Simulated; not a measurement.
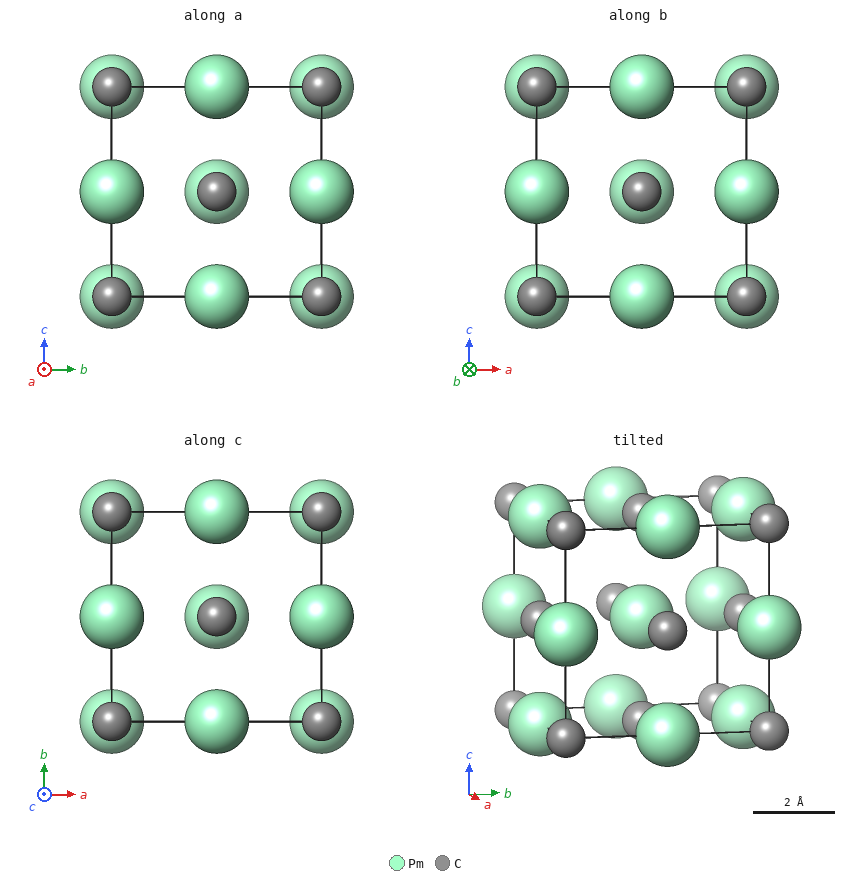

Spheres-only representation of a periodic structure, projected along the a axis, along the b axis, along the c axis and slightly off an axis. Lines trace the edges of the conventional unit cell.

Lattice parameters: a = 5.228 Å, b = 5.228 Å, c = 5.228 Å, α = 90.00°, β = 90.00°, γ = 90.00°.

Set out the cell and atoms as a table of Wyckoff sites.

Space group Fm-3m (No. 225).
```
atom  site       x       y       z
  Pm    4b  0.5000  0.0000  0.0000
   C    4a  0.0000  0.0000  0.0000
```

The cell started as a structure type filled with these elements by a generator (whether the compound takes this form wasn't checked). The cell was then strained or its atoms displaced on purpose. It went into a calculation with the program.

The r2SCAN single point behind this (2 atoms in its input) took 5.4 min (wall time) on 2 threads of Arm Neoverse V2, with a peak memory of 1.7 GiB. The host was shared, so the time is rough. The program was a development build.
